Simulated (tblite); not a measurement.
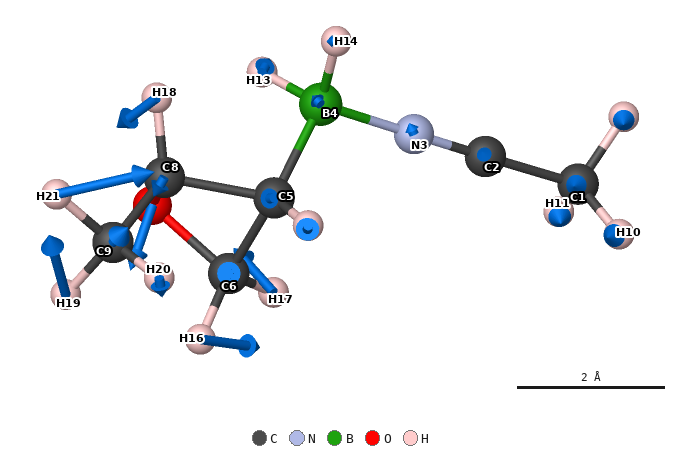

This is a relaxation of C$_{6}$H$_{12}$BNO. The starting structure is drawn; blue arrows show the displacements, at their true length. The two geometries are superimposed by the best rigid fit.

The picture is a ball-and-stick view, seen at a tilt.

All numbers below come from tblite 0.8.0, GFN2-xTB geometry optimisation, gas phase. 

Which element moves most?

Hydrogen: up to 1.46 Å, against 0.98 Å for oxygen.

Describe the change and its energy.

The energy falls by 1.302 eV in 159 geometry steps. The largest move after the best rigid fit is that of an H atom, 1.46 Å. By element the largest moves are H 1.46 Å, O 0.98 Å, C 0.45 Å, B 0.20 Å, N 0.17 Å. Some distances before and after: B–C 1.573 → 1.639 Å, C–C 1.491 → 1.431 Å, C–H 1.141 → 1.088 Å, C–O 1.401 → 1.438 Å. Bond angles that change, for instance: B–C–C 107.3° → 117.1°, H–C–H 116.4° → 109.1°, C–C–H 106.9° → 113.9°. Groups turn about C–C by about 70°, C–C by about 40°, C–O by about 40°. The run took 3 s on 1 thread of AMD EPYC (shared host).
